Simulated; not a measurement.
# C5H12O (neopentyl alcohol): PBE0/6-31G(d) (spherical functions)

What is the vertical singlet–triplet gap of C5H12O (neopentyl alcohol) at PBE0/6-31G* (spherical functions)? 

Program for the calculation: unnamed code.

36 further runs of the same task are left out: 36 set aside as unsound or not needed. Runs told in other sessions of the task aren't counted.

## (1) Starting point

C5H12O has 18 atoms, charge 0, and is taken as a singlet. As SMILES, `CC(C)(C)CO`. Geometry: relaxed at PBE0-D4/def2-TZVP. This is one conformer, not always the lowest.

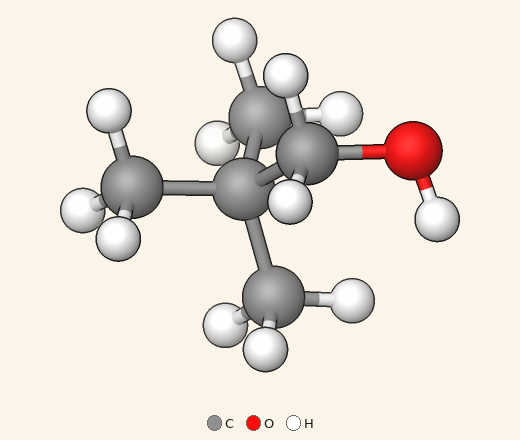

Viewed from a chosen angle; carbon grey, oxygen red, hydrogen white.

## (2) A single-point energy at PBE0/6-31G(d) (spherical functions)

File input.yaml:

```yaml
crystal:
  periodic: [false, false, false]
  atoms:
    - {symbol: C, position_ang: [-0.341580, -1.384330, 0.649610]}
    - {symbol: C, position_ang: [0.137980, -0.083390, 0.015960]}
    - {symbol: C, position_ang: [1.631650, 0.098580, 0.260290]}
    - {symbol: C, position_ang: [-0.135620, -0.105210, -1.485060]}
    - {symbol: C, position_ang: [-0.586020, 1.102050, 0.659600]}
    - {symbol: O, position_ang: [-1.989860, 1.074600, 0.522490]}
    - {symbol: H, position_ang: [-0.101730, -1.410250, 1.716370]}
    - {symbol: H, position_ang: [-1.423230, -1.490290, 0.546890]}
    - {symbol: H, position_ang: [0.136190, -2.246690, 0.176700]}
    - {symbol: H, position_ang: [2.001230, 1.020450, -0.198510]}
    - {symbol: H, position_ang: [2.197920, -0.735130, -0.162980]}
    - {symbol: H, position_ang: [1.853480, 0.142280, 1.330520]}
    - {symbol: H, position_ang: [0.161670, 0.836830, -1.956920]}
    - {symbol: H, position_ang: [-1.194010, -0.280820, -1.698730]}
    - {symbol: H, position_ang: [0.424710, -0.909470, -1.968610]}
    - {symbol: H, position_ang: [-0.172760, 2.037990, 0.255090]}
    - {symbol: H, position_ang: [-0.393000, 1.099740, 1.736380]}
    - {symbol: H, position_ang: [-2.207000, 1.233070, -0.399100]}
basis:
  gaussian: {orbitals: 6-31G_st_-spherical.json}
hamiltonian: {xc: {name: PBE0}}
accuracy: high
output: {orbitals: {seedname: orbitals}}
```

The basis set 6-31G* is read from a file made from the Basis Set Exchange's data (not shown).

Launch:

```
dft run input.yaml --threads 1 --pin off --max-ram 3480MiB --events-out events.jsonl --progress --plain --runs-dir runs
```

The log of the run:

```text
Warning: RAYON_NUM_THREADS=1 ignored (pool sized by the plan → 1); use --threads N
Functional definition: PBE0
  name "PBE0"
  parameter a = 0.25
  parameter kappa = 0.804
  parameter beta = 0.06672455060314922
  exchange = (1 - a)*pbe_x(kappa = kappa, mu = beta*pi^2/3) + a*exact_x
  correlation = pbe_c(beta = beta)
2818 factors; integrals over basis functions are off by at most 3.4e-9 eV
mean field evaluation 1: about -7410.0376 eV, gradient 6.2e1 eV
mean field evaluation 2: about -7407.8311 eV, gradient 6.9e1 eV
mean field evaluation 4: about -7418.5656 eV, gradient 2.1e0 eV
mean field evaluation 8: about -7419.0448 eV, gradient 3.0e-1 eV
mean field evaluation 16: about -7419.0450 eV, gradient 3.5e-5 eV
mean field -7419.04500355 eV, -272.6448750710 hartree, gradient 5.1e-8 eV, S^2 0.000000; 0 other end points of the search recorded, 0 dependent functions left out
reference -7419.04500557 eV, -272.6448751453 hartree; 25, 25 occupied and 83, 83 virtual orbitals, 2818 factors
Total energy: -7419.04500557 eV, -272.6448751453 hartree
```

Run time: 17 s. Hardware: 1 thread of AMD EPYC 7R43 (Zen 3), shared host; peak memory 0.49 GiB.

## (3) The triplet

File run.yaml:

```yaml
crystal:
  periodic: [false, false, false]
  atoms:
    - symbol: C
      position_ang: [-0.341580, -1.384330, 0.649610]
    - symbol: C
      position_ang: [0.137980, -0.083390, 0.015960]
    - symbol: C
      position_ang: [1.631650, 0.098580, 0.260290]
    - symbol: C
      position_ang: [-0.135620, -0.105210, -1.485060]
    - symbol: C
      position_ang: [-0.586020, 1.102050, 0.659600]
    - symbol: O
      position_ang: [-1.989860, 1.074600, 0.522490]
    - symbol: H
      position_ang: [-0.101730, -1.410250, 1.716370]
    - symbol: H
      position_ang: [-1.423230, -1.490290, 0.546890]
    - symbol: H
      position_ang: [0.136190, -2.246690, 0.176700]
    - symbol: H
      position_ang: [2.001230, 1.020450, -0.198510]
    - symbol: H
      position_ang: [2.197920, -0.735130, -0.162980]
    - symbol: H
      position_ang: [1.853480, 0.142280, 1.330520]
    - symbol: H
      position_ang: [0.161670, 0.836830, -1.956920]
    - symbol: H
      position_ang: [-1.194010, -0.280820, -1.698730]
    - symbol: H
      position_ang: [0.424710, -0.909470, -1.968610]
    - symbol: H
      position_ang: [-0.172760, 2.037990, 0.255090]
    - symbol: H
      position_ang: [-0.393000, 1.099740, 1.736380]
    - symbol: H
      position_ang: [-2.207000, 1.233070, -0.399100]
basis:
  gaussian:
    orbitals: 6-31G_st_-spherical.json
magnetization:
  spin_polarized: true
  initial_magnetization: 2
hamiltonian:
  xc: pbe0
accuracy: high
output: {orbitals: {seedname: orbitals}}
```

The basis set 6-31G* is read from a file made from the Basis Set Exchange's data (not shown).

Launch:

```
dft run run.yaml --threads 1 --pin off --max-ram 3480MiB --events-out events.jsonl --progress --plain --runs-dir runs
```

The log of the run:

```text
Warning: RAYON_NUM_THREADS=1 ignored (pool sized by the plan → 1); use --threads N
Functional definition: PBE0
  name "PBE0"
  parameter a = 0.25
  parameter kappa = 0.804
  parameter beta = 0.06672455060314922
  exchange = (1 - a)*pbe_x(kappa = kappa, mu = beta*pi^2/3) + a*exact_x
  correlation = pbe_c(beta = beta)
2819 factors; integrals over basis functions are off by at most 3.4e-9 eV
mean field evaluation 1: about -7403.8302 eV, gradient 3.9e1 eV
mean field evaluation 2: about -7401.0527 eV, gradient 4.5e1 eV
mean field evaluation 4: about -7411.4839 eV, gradient 2.2e0 eV
mean field evaluation 8: about -7411.5574 eV, gradient 3.8e-1 eV
mean field evaluation 16: about -7411.5598 eV, gradient 1.6e-3 eV
mean field evaluation 32: about -7411.5598 eV, gradient 5.4e-8 eV
mean field -7411.55984490 eV, -272.3698005643 hartree, gradient 5.4e-8 eV, S^2 2.004311; 0 other end points of the search recorded, 0 dependent functions left out
reference -7411.55984716 eV, -272.3698006473 hartree; 26, 24 occupied and 82, 84 virtual orbitals, 2819 factors
Total energy: -7411.55984716 eV, -272.3698006473 hartree
```

Wall time 34 s (1 thread of AMD EPYC 7R43 (Zen 3), shared host); peak memory 0.68 GiB.

## (4) Results

At PBE0/6-31G* (spherical functions):

| quantity | value |
| --- | --- |
| singlet: total energy | -272.64488 Eh |
| singlet: HOMO energy | -7.36 eV |
| singlet: LUMO energy | 2.17 eV |
| singlet: HOMO–LUMO gap | 9.53 eV |
| triplet: total energy | -272.36980 Eh |
| triplet: HOMO energy (highest over α and β) | -0.36 eV |
| triplet: ⟨S²⟩ | 2.004 |
| vertical energy of the triplet above the singlet | 7.485 eV |

**Reading.** At this shape the triplet lies 7.49 eV (173 kcal/mol) above the singlet.
